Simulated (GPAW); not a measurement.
## 2H-WTe2 monolayer in an electric field

Aim: the dipole that a field along the normal induces in 2H-WTe2 monolayer.

Calculated with GPAW 26.7.0; GPAW, PAW setups; layer in a repeated cell with vacuum, relaxation of atoms and in-plane cell, in the first sound run; inputs show where later runs differ.

## 1. The starting structure

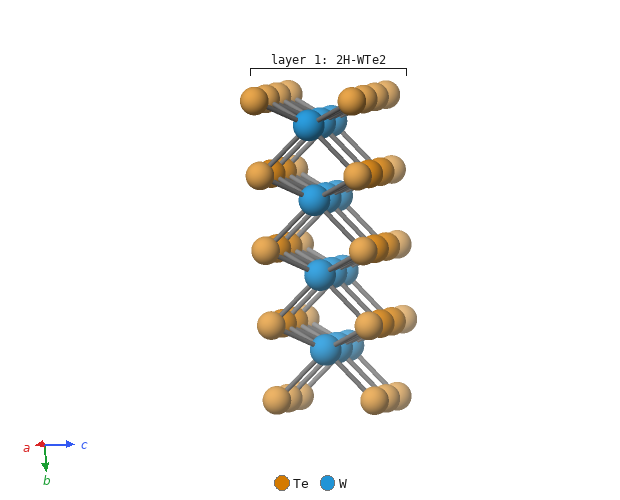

The starting structure, seen from the side, with the c axis across the page (tellurium orange, tungsten blue). 2×3×1 cells are drawn. Some periodic images of atoms are drawn too.

The cell holds 3 atoms: 2 Te and 1 W. Cell: a = 3.550 Å, b = 3.550 Å, c = 17.984 Å, α = 90.0°, β = 90.0°, γ = 120.0°. Vacuum lies along c.

Structure file:

```cif
data_structure
_symmetry_space_group_name_H-M 'P 1'
_symmetry_Int_Tables_number 1
_cell_length_a 3.5500
_cell_length_b 3.5500
_cell_length_c 17.9836
_cell_angle_alpha 90.000
_cell_angle_beta 90.000
_cell_angle_gamma 120.000
_cell_volume 196.27
loop_
_atom_site_label
_atom_site_type_symbol
_atom_site_fract_x
_atom_site_fract_y
_atom_site_fract_z
_atom_site_occupancy
Te1 Te 0.33333 0.66667 0.38924 1
W2 W 0.00000 0.00000 0.50000 1
Te3 Te 0.33333 0.66667 0.61076 1
```

## 2. Relaxation

Forces are removed first; all later runs use this geometry.

The input, run.py:

```python
import json
import numpy as np
from ase import Atoms
from ase.filters import FrechetCellFilter
from ase.optimize import BFGS
from gpaw import GPAW, PW

slab = Atoms(
    ['Te', 'W', 'Te'],
    positions=[
        [-0.00000, 2.04959, 7.00000],
        [0.00000, 0.00000, 8.99182],
        [-0.00000, 2.04959, 10.98363]],
    cell=[[3.55, 0.0, 0.0], [-1.775, 3.07439, 0.0], [0.0, 0.0, 17.9836]],
    pbc=[True, True, True])

slab.calc = GPAW(mode=PW(600), xc='PBE', kpts={'size': (9, 9, 1), 'gamma': True},
                 occupations={'name': 'fermi-dirac', 'width': 0.05}, nbands='160%',
                 convergence={'density': 1e-05}, maxiter=200,
                 symmetry={'tolerance': 1e-3}, txt='slab.txt')
result = {}
# The in-plane cell is free; stress needs a cell that repeats along all three vectors
path = []
opt = BFGS(FrechetCellFilter(slab, mask=[1, 1, 0, 0, 0, 1]), maxstep=0.2)
opt.attach(lambda: path.append((slab.get_potential_energy(), slab.positions.tolist(), slab.get_forces().tolist())))
result['relaxed'] = bool(opt.run(fmax=0.02, steps=45))
result['path'] = path
result['cell'] = slab.cell.tolist()
print('in-plane lattice', slab.cell.cellpar().round(4)[[0, 1, 5]])
energy = slab.get_potential_energy()
fermi = slab.calc.get_fermi_level()
v = slab.calc.get_electrostatic_potential().mean((0, 1)) - fermi
n = slab.calc.get_pseudo_density().mean((0, 1))
L = slab.cell[2, 2]
z = np.arange(len(v)) * L / len(v)
low, high = slab.positions[:, 2].min(), slab.positions[:, 2].max()
below, above = np.interp([low - 4.8, high + 4.8], z, v)
slopes = [np.interp(x, z, np.gradient(v, z)) for x in (low - 4.8, high + 4.8)]
eps = np.array([[slab.calc.get_eigenvalues(k, s) for k in range(len(slab.calc.get_ibz_k_points()))]
                for s in range(slab.calc.get_number_of_spins())]) - fermi
top, bottom = eps[eps < 0].max(), eps[eps > 0].min()
dipole = slab.get_dipole_moment()[2]
print(f'energy {energy:.4f} eV, Fermi level {fermi:.4f} eV, dipole {dipole:.5f} e A')
print(f'potential 4.8 A off the faces, from the Fermi level: lower {below:.4f} eV, upper {above:.4f} eV')
print(f'slope of the potential there: lower {slopes[0]:.5f}, upper {slopes[1]:.5f} eV/A')
print(f'nearest levels on the mesh: {top:.4f} and {bottom:.4f} eV')
print('magnetic moment', round(slab.get_magnetic_moment(), 3))
result.update(energy=energy, fermi=fermi, dipole=dipole, below=below, above=above, slopes=slopes, edges=[top, bottom],
              z=z.tolist(), v=v.tolist(), n=n.tolist(), positions=slab.positions.tolist(),
              forces=slab.get_forces(apply_constraint=False).tolist(), moments=slab.get_magnetic_moments().tolist())
json.dump(result, open('result.json', 'w'))
```

Launch:

```sh
$ OMP_NUM_THREADS=1 OPENBLAS_NUM_THREADS=1 python run.py
```

Log:

```text
Step          Energy          fmax
BFGS:    0      -17.842490        2.016961
BFGS:    1      -17.971405        1.703819
BFGS:    2      -18.186595        0.753577
BFGS:    3      -18.210660        0.297897
BFGS:    4      -18.215426        0.295400
BFGS:    5      -18.234757        0.106433
BFGS:    6      -18.235735        0.025149
BFGS:    7      -18.235812        0.001200
in-plane lattice [  3.5496   3.5496 120.    ]
energy -18.2358 eV, Fermi level 0.8461 eV, dipole -0.00009 e A
potential 4.8 A off the faces, from the Fermi level: lower 4.1605 eV, upper 4.1588 eV
slope of the potential there: lower 0.00015, upper 0.00059 eV/A
nearest levels on the mesh: -0.5392 and 0.5386 eV
magnetic moment 0.0
```

Wall time 3.2 min (1 thread of Arm Neoverse V2, shared host); peak memory 0.32 GiB.

Numbers from this step:

```
dipole along the normal                    : -8.74e-5 e·Å
levels nearest the Fermi level on the mesh : -0.5392, 0.5386 eV from the Fermi level
```

Electrostatic potential energy of an electron (without an applied field's), less the Fermi level, planar mean against z:

```csv
z (Å),"electrostatic potential energy of an electron (without an applied field's), less the Fermi level, planar mean (eV)"
0,4.16
1,4.16
2,4.16
3,4.16
4,4.15
5,4.01
6,1.75
7,-18.9
8,-5.43
9,-18.7
10,-5.52
11,-18.5
12,1.85
13,4.01
14,4.15
15,4.16
16,4.16
17,4.16
```

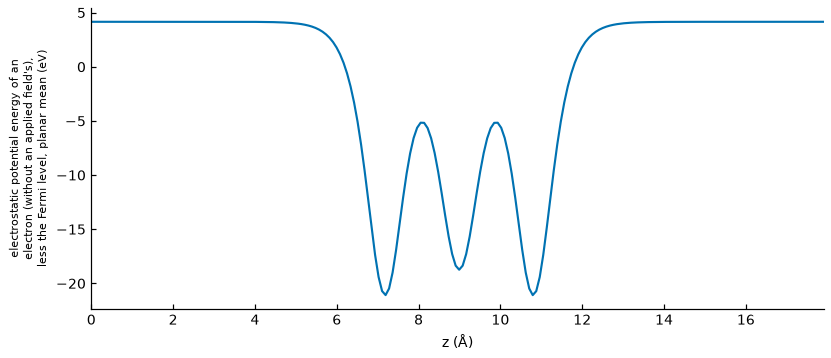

Electrostatic potential energy of an electron (without an applied field's), less the Fermi level, planar mean, plotted against z.

The pseudo valence density, planar mean oscillates, so the rows of the table below give means over windows of 1 Å about each position, cut where the curve ends. Its maxima inside the range that stand out by 2 % of the span (Å: e/Å³): 6.7: 0.297, 9.1: 1.19, 11.3: 0.297. Its minima: 7.2: 0.108, 10.8: 0.108.

Pseudo valence density, planar mean against z; means over each step:

```csv
z (Å),"pseudo valence density, planar mean (e/Å³)"
3,3.6e-5
4,5.6e-4
5,0.00897
6,0.117
7,0.213
8,0.397
9,0.921
10,0.391
11,0.212
12,0.113
13,0.00847
14,5.3e-4
15,3.5e-5
```

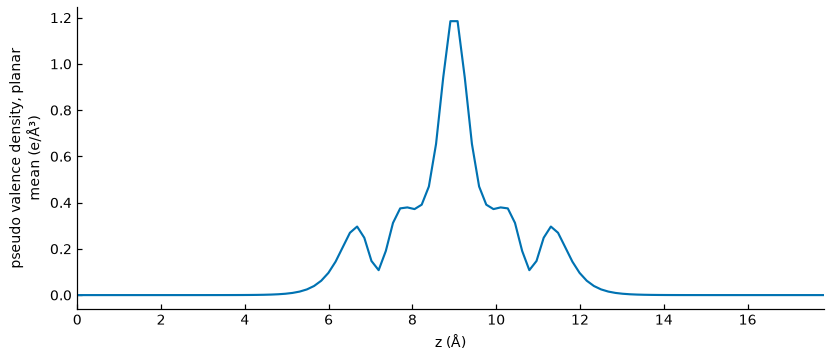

Pseudo valence density, planar mean against z.

The relaxation lowered the energy of the cell by 0.393 eV (energies extrapolated to zero smearing; the optimiser's log prints free energies). The largest force left on a free atom is 0.0012 eV/Å.

## 3. The slab's potential

With the geometry fixed, the planar mean of the potential gives the vacuum level on each side.

This step: GPAW, PAW setups; slab in vacuum (GPAW 26.7.0).

The cell differs from the one that the last finished run ended in (c 17.984 → 17.625 Å).

Edit run.py of step 2 so:

```diff
@@ -3,4 +3,2 @@
 from ase import Atoms
-from ase.filters import FrechetCellFilter
-from ase.optimize import BFGS
 from gpaw import GPAW, PW
@@ -10,21 +8,14 @@
     positions=[
-        [-0.00000, 2.04959, 7.00000],
-        [0.00000, 0.00000, 8.99182],
-        [-0.00000, 2.04959, 10.98363]],
-    cell=[[3.55, 0.0, 0.0], [-1.775, 3.07439, 0.0], [0.0, 0.0, 17.9836]],
-    pbc=[True, True, True])
+        [-0.00000, 2.04935, 7.00000],
+        [0.00000, -0.00000, 8.81240],
+        [-0.00000, 2.04935, 10.62479]],
+    cell=[[3.54959, -0.0, 0.0], [-1.7748, 3.07404, 0.0], [0.0, 0.0, 17.6248]],
+    pbc=[True, True, False])
 
-slab.calc = GPAW(mode=PW(600), xc='PBE', kpts={'size': (9, 9, 1), 'gamma': True},
+slab.calc = GPAW(mode=PW(400), xc='PBE', kpts={'size': (9, 9, 1), 'gamma': True},
                  occupations={'name': 'fermi-dirac', 'width': 0.05}, nbands='160%',
                  convergence={'density': 1e-05}, maxiter=200,
+                 poissonsolver={'dipolelayer': 'xy'},
                  symmetry={'tolerance': 1e-3}, txt='slab.txt')
 result = {}
-# The in-plane cell is free; stress needs a cell that repeats along all three vectors
-path = []
-opt = BFGS(FrechetCellFilter(slab, mask=[1, 1, 0, 0, 0, 1]), maxstep=0.2)
-opt.attach(lambda: path.append((slab.get_potential_energy(), slab.positions.tolist(), slab.get_forces().tolist())))
-result['relaxed'] = bool(opt.run(fmax=0.02, steps=45))
-result['path'] = path
-result['cell'] = slab.cell.tolist()
-print('in-plane lattice', slab.cell.cellpar().round(4)[[0, 1, 5]])
 energy = slab.get_potential_energy()
```

Log:

```text
energy -18.2005 eV, Fermi level 0.9488 eV, dipole -0.00058 e A
potential 4.8 A off the faces, from the Fermi level: lower 4.1586 eV, upper 4.1600 eV
slope of the potential there: lower -0.00023, upper 0.00023 eV/A
nearest levels on the mesh: -0.5392 and 0.5385 eV
magnetic moment 0.0
```

The job ended after 19 s (1 thread; peak memory 0.18 GiB).

This step gave:

* dipole along the normal: -5.79e-4 e·Å
* levels nearest the Fermi level on the mesh: -0.5392, 0.5385 eV from the Fermi level
* upper work function: 4.160 eV
* lower work function: 4.159 eV
* upper ionisation energy: 4.699 eV

The electrostatic potential energy of an electron (without an applied field's), less the Fermi level, planar mean by z:

```csv
z (Å),"electrostatic potential energy of an electron (without an applied field's), less the Fermi level, planar mean (eV)"
0,4.16
1,4.16
2,4.16
3,4.16
4,4.14
5,3.91
6,0.204
7,-20.9
8,-5.43
9,-16.9
10,-7.86
11,-13.4
12,2.74
13,4.07
14,4.15
15,4.16
16,4.16
17,4.16
```

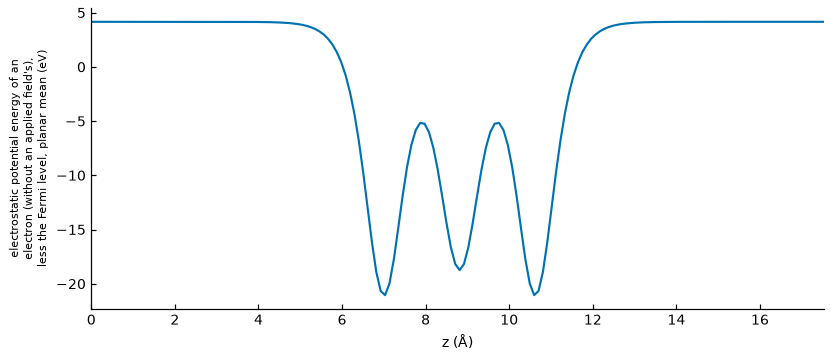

Electrostatic potential energy of an electron (without an applied field's), less the Fermi level, planar mean, plotted against z.

The pseudo valence density, planar mean oscillates, so the rows of the table below give means over windows of 2 Å about each position, cut where the curve ends. Its maxima inside the range that stand out by 2 % of the span (Å: e/Å³): 6.5: 0.296, 8.8: 1.22, 11.1: 0.296. Its minima: 6.9: 0.114, 10.7: 0.114.

Pseudo valence density, planar mean against z; means over each step:

```csv
z (Å),"pseudo valence density, planar mean (e/Å³)"
2,8.3e-6
4,0.00198
6,0.137
8,0.562
10,0.386
12,0.104
14,6.8e-4
16,3.1e-6
```

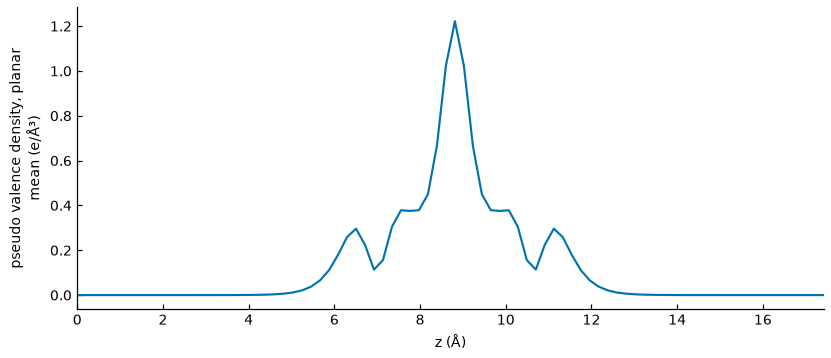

Pseudo valence density, planar mean against z.

The layer is gapped, so the Fermi level lies somewhere inside the gap, set by smearing and numerics, and these work functions are no property of the material; the band edges below the vacuum level are. The potential is flat to 2.3e-4 eV/Å where it is read, so the vacuum is wide enough.

## 4. Field on

A uniform field along the normal polarises the slab; the atoms stay fixed, so this is the electronic response alone.

Edit run.py of step 3 so:

```diff
@@ -4,2 +4,3 @@
 from gpaw import GPAW, PW
+from gpaw.external import ConstantElectricField
 
@@ -18,2 +19,3 @@
                  poissonsolver={'dipolelayer': 'xy'},
+                 external=ConstantElectricField(-0.2, [0, 0, 1]),
                  symmetry={'tolerance': 1e-3}, txt='slab.txt')
```

Log:

```text
energy -18.2081 eV, Fermi level 0.9466 eV, dipole -0.07585 e A
potential 4.8 A off the faces, from the Fermi level: lower 3.5339 eV, upper 4.7921 eV
slope of the potential there: lower -0.00010, upper 0.00043 eV/A
nearest levels on the mesh: -0.5392 and 0.5385 eV
magnetic moment 0.0
```

Wall time 73 s (1 thread); peak memory 0.25 GiB.

This step gave:

| Property | Result |
| --- | --- |
| dipole along the normal | -0.07585 e·Å |
| potential below the slab, the applied field's own ramp left out | 3.534 eV from the Fermi level |
| potential above the slab, the applied field's own ramp left out | 4.792 eV from the Fermi level |

Table of electrostatic potential energy of an electron (without an applied field's), less the Fermi level, planar mean by z:

```csv
z (Å),"electrostatic potential energy of an electron (without an applied field's), less the Fermi level, planar mean (eV)"
0,4.16
1,3.53
2,3.53
3,3.53
4,3.52
5,3.31
6,-0.317
7,-21.3
8,-5.59
9,-16.9
10,-7.63
11,-13.0
12,3.31
13,4.69
14,4.78
15,4.79
16,4.79
17,4.79
```

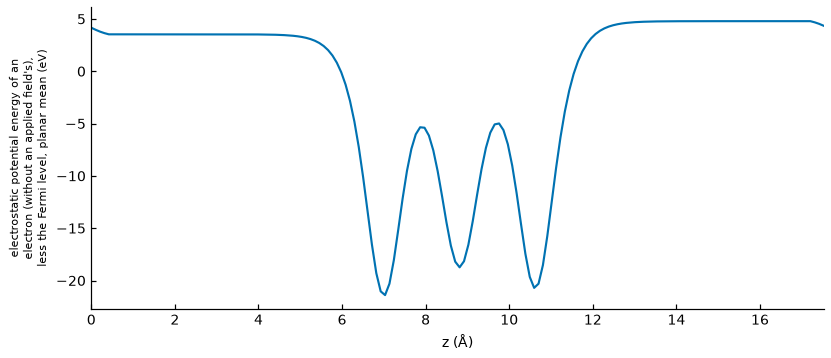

Electrostatic potential energy of an electron (without an applied field's), less the Fermi level, planar mean, plotted against z.

The dipole is now -0.0759 e Å, against -5.8e-4 in the run without a field.

## 5. Field on

Edit run.py of step 4 so:

```diff
@@ -19,3 +19,3 @@
                  poissonsolver={'dipolelayer': 'xy'},
-                 external=ConstantElectricField(-0.2, [0, 0, 1]),
+                 external=ConstantElectricField(-0.1, [0, 0, 1]),
                  symmetry={'tolerance': 1e-3}, txt='slab.txt')
```

Log:

```text
energy -18.2024 eV, Fermi level 0.9483 eV, dipole -0.03792 e A
potential 4.8 A off the faces, from the Fermi level: lower 3.8457 eV, upper 4.4747 eV
slope of the potential there: lower -0.00016, upper 0.00032 eV/A
nearest levels on the mesh: -0.5392 and 0.5385 eV
magnetic moment 0.0
```

It took 73 s on 1 thread; peak memory 0.25 GiB.

Numbers from this step:

| Item | Value |
| --- | --- |
| dipole along the normal | -0.03792 e·Å |
| potential below the slab, the applied field's own ramp left out | 3.846 eV from the Fermi level |
| potential above the slab, the applied field's own ramp left out | 4.475 eV from the Fermi level |

Electrostatic potential energy of an electron (without an applied field's), less the Fermi level, planar mean against z:

```csv
z (Å),"electrostatic potential energy of an electron (without an applied field's), less the Fermi level, planar mean (eV)"
0,4.16
1,3.85
2,3.85
3,3.85
4,3.83
5,3.61
6,-0.0558
7,-21.1
8,-5.51
9,-16.9
10,-7.74
11,-13.2
12,3.03
13,4.38
14,4.47
15,4.47
16,4.47
17,4.47
```

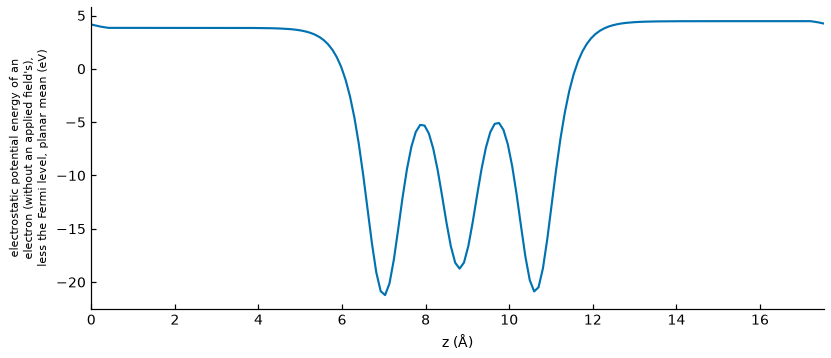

Electrostatic potential energy of an electron (without an applied field's), less the Fermi level, planar mean, plotted against z.

The dipole is now -0.0379 e Å, against -5.8e-4 in the run without a field.

## 6. Field on

Edit run.py of step 5 so:

```diff
@@ -19,3 +19,3 @@
                  poissonsolver={'dipolelayer': 'xy'},
-                 external=ConstantElectricField(-0.1, [0, 0, 1]),
+                 external=ConstantElectricField(-0.05, [0, 0, 1]),
                  symmetry={'tolerance': 1e-3}, txt='slab.txt')
```

Log:

```text
energy -18.2010 eV, Fermi level 0.9487 eV, dipole -0.01896 e A
potential 4.8 A off the faces, from the Fermi level: lower 4.0023 eV, upper 4.3168 eV
slope of the potential there: lower -0.00019, upper 0.00027 eV/A
nearest levels on the mesh: -0.5392 and 0.5385 eV
magnetic moment 0.0
```

It took 79 s on 1 thread; peak memory 0.25 GiB.

The electrostatic potential energy of an electron (without an applied field's), less the Fermi level, planar mean by z:

```csv
z (Å),"electrostatic potential energy of an electron (without an applied field's), less the Fermi level, planar mean (eV)"
0,4.16
1,4.00
2,4.00
3,4.00
4,3.99
5,3.76
6,0.0746
7,-21.0
8,-5.47
9,-16.9
10,-7.80
11,-13.3
12,2.88
13,4.23
14,4.31
15,4.32
16,4.32
17,4.32
```

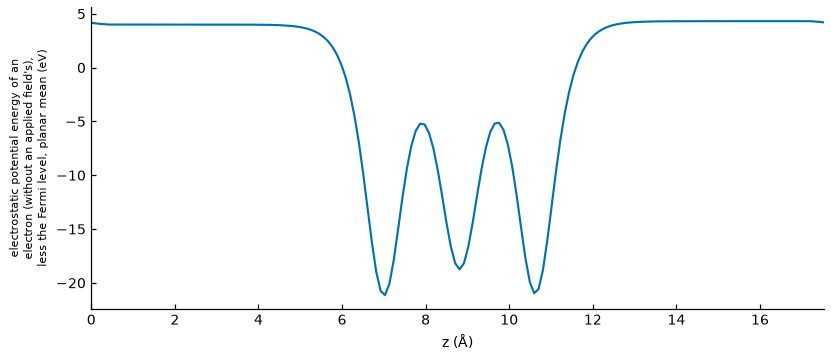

Electrostatic potential energy of an electron (without an applied field's), less the Fermi level, planar mean, plotted against z.

## 7. In a field

Edit run.py of step 6 so:

```diff
@@ -19,3 +19,3 @@
                  poissonsolver={'dipolelayer': 'xy'},
-                 external=ConstantElectricField(-0.05, [0, 0, 1]),
+                 external=ConstantElectricField(0.05, [0, 0, 1]),
                  symmetry={'tolerance': 1e-3}, txt='slab.txt')
```

Log:

```text
energy -18.2010 eV, Fermi level 0.9487 eV, dipole 0.01896 e A
potential 4.8 A off the faces, from the Fermi level: lower 4.3168 eV, upper 4.0023 eV
slope of the potential there: lower -0.00027, upper 0.00019 eV/A
nearest levels on the mesh: -0.5392 and 0.5385 eV
magnetic moment 0.0
```

Elapsed: 76 s, on 1 thread; peak memory 0.25 GiB.

## 8. In a field

Edit run.py of step 7 so:

```diff
@@ -19,3 +19,3 @@
                  poissonsolver={'dipolelayer': 'xy'},
-                 external=ConstantElectricField(0.05, [0, 0, 1]),
+                 external=ConstantElectricField(0.1, [0, 0, 1]),
                  symmetry={'tolerance': 1e-3}, txt='slab.txt')
```

Log:

```text
energy -18.2024 eV, Fermi level 0.9483 eV, dipole 0.03792 e A
potential 4.8 A off the faces, from the Fermi level: lower 4.4747 eV, upper 3.8457 eV
slope of the potential there: lower -0.00032, upper 0.00016 eV/A
nearest levels on the mesh: -0.5392 and 0.5385 eV
magnetic moment 0.0
```

Wall time 73 s (1 thread); peak memory 0.25 GiB.

The dipole is now 0.0379 e Å, against -5.8e-4 in the run without a field.

## 9. Field on

Edit run.py of step 8 so:

```diff
@@ -19,3 +19,3 @@
                  poissonsolver={'dipolelayer': 'xy'},
-                 external=ConstantElectricField(0.1, [0, 0, 1]),
+                 external=ConstantElectricField(0.2, [0, 0, 1]),
                  symmetry={'tolerance': 1e-3}, txt='slab.txt')
```

Log:

```text
energy -18.2081 eV, Fermi level 0.9466 eV, dipole 0.07585 e A
potential 4.8 A off the faces, from the Fermi level: lower 4.7921 eV, upper 3.5339 eV
slope of the potential there: lower -0.00043, upper 0.00010 eV/A
nearest levels on the mesh: -0.5392 and 0.5385 eV
magnetic moment 0.0
```

Run time: 73 s. Hardware: 1 thread; peak memory 0.25 GiB.

The electrostatic potential energy of an electron (without an applied field's), less the Fermi level, planar mean by z:

```csv
z (Å),"electrostatic potential energy of an electron (without an applied field's), less the Fermi level, planar mean (eV)"
0,4.16
2,4.79
4,4.77
6,0.728
8,-5.28
10,-8.09
12,2.18
14,3.53
16,3.53
```

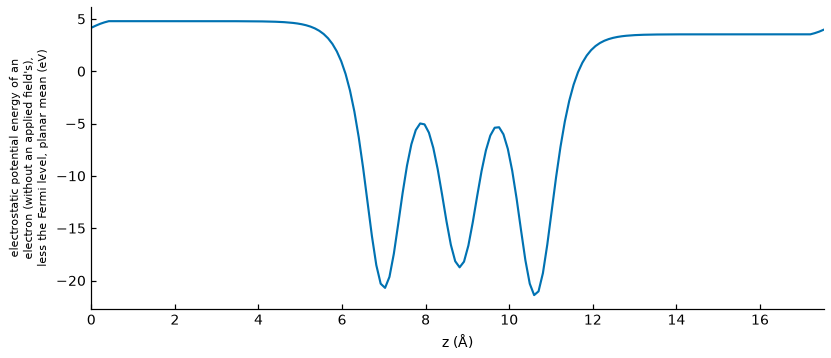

Electrostatic potential energy of an electron (without an applied field's), less the Fermi level, planar mean against z.

The dipole is now 0.0759 e Å, against -5.8e-4 in the run without a field.

(Continued in part 2 of 2.)

[Logs are printed without paths, hosts, clocks, repeated set-up lines and the standing remarks that a program may print on its own settings, such as how far it seeks lower states.]

[Hosts, paths, dates, database ids (printed as entryN), source tags and the programs' standing remarks are cut or masked in the printed files.]
